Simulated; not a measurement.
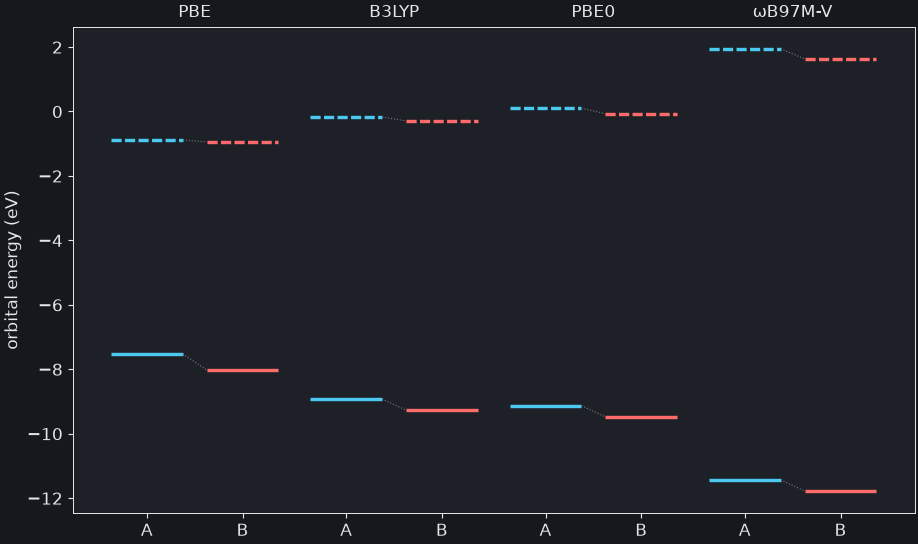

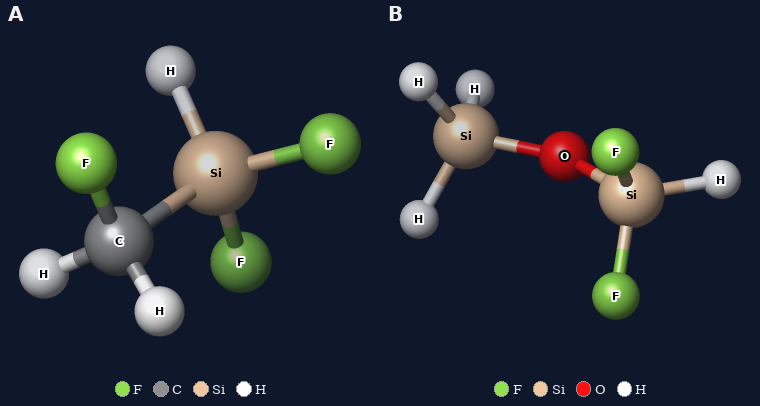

One change: A, CH₃F₃Si (SMILES FC[SiH](F)F), becomes B, Si₂H₄OF₂ (SMILES F[SiH](F)O[SiH3]). CH₂F (bound through C) on Si is replaced by SiH₃O (bound through O). HOMO (solid) and LUMO (dashed) computed in def2-TZVPP at PBE0-D4/def2-TZVP geometries, both minima by their frequencies, gas phase. Empty levels above zero depend strongly on the basis.

**What does the change do to HOMO and LUMO?**

PBE: the HOMO falls by 0.50 eV, the LUMO falls by 0.07 eV, and the separation goes from 6.65 to 7.07 eV. B3LYP: the HOMO falls by 0.35 eV, the LUMO falls by 0.12 eV, and the separation goes from 8.75 to 8.98 eV. PBE0: the HOMO falls by 0.35 eV, the LUMO falls by 0.17 eV, and the separation goes from 9.23 to 9.41 eV. ωB97M-V: the HOMO falls by 0.34 eV, the LUMO falls by 0.32 eV, and the separation goes from 13.38 to 13.41 eV.

**Do the functionals agree on the effect?**

They agree on the direction for both levels; the HOMO shift lies between −0.50 and −0.34 eV and the LUMO shift between −0.32 and −0.07 eV, while the separations themselves differ by up to 6.7 eV between functionals.

Note: one conformer of each flexible molecule.
